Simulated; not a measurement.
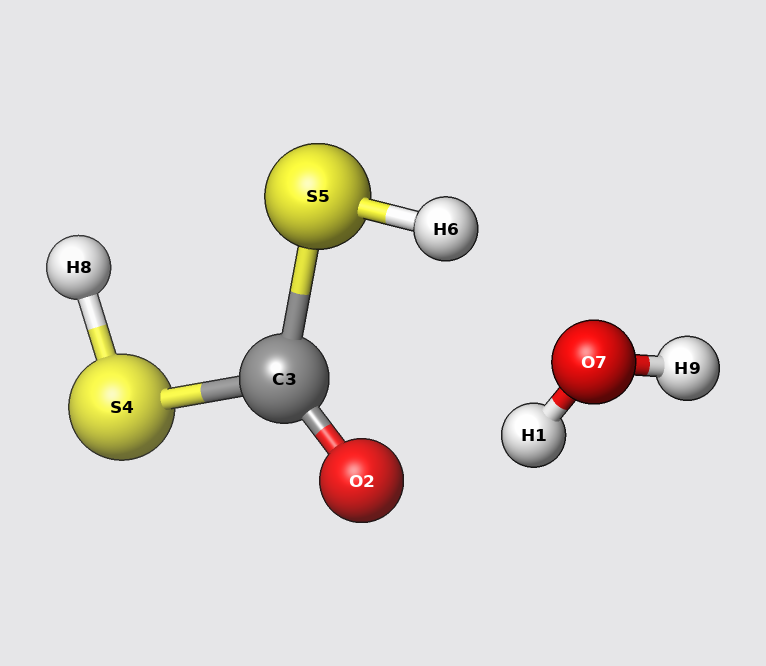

The atoms are numbered. Computed geometry: PBE0-D4/def2-TZVP optimisation.

**What is the geometry at O7?**

O7 has 2 neighbours (H1 at 0.97, H9 at 0.96 Å); the arrangement is bent.

**How are the neighbours of atom 3 arranged?**

C3 has 3 neighbours (O2 at 1.20, S4 at 1.77, S5 at 1.76 Å); the arrangement is trigonal planar.

**How are the neighbours of atom 4 arranged?**

S4 has 2 neighbours (C3 at 1.77, H8 at 1.34 Å); the arrangement is bent.

**How are the neighbours of atom 5 arranged?**

S5 has 2 neighbours (C3 at 1.76, H6 at 1.36 Å); the arrangement is bent.

Timing: the PBE0-D4/def2-TZVP run behind this (9 atoms in its input) needed 37 s on 4 threads of Arm Neoverse V1. The host was shared, and the program was a development build.
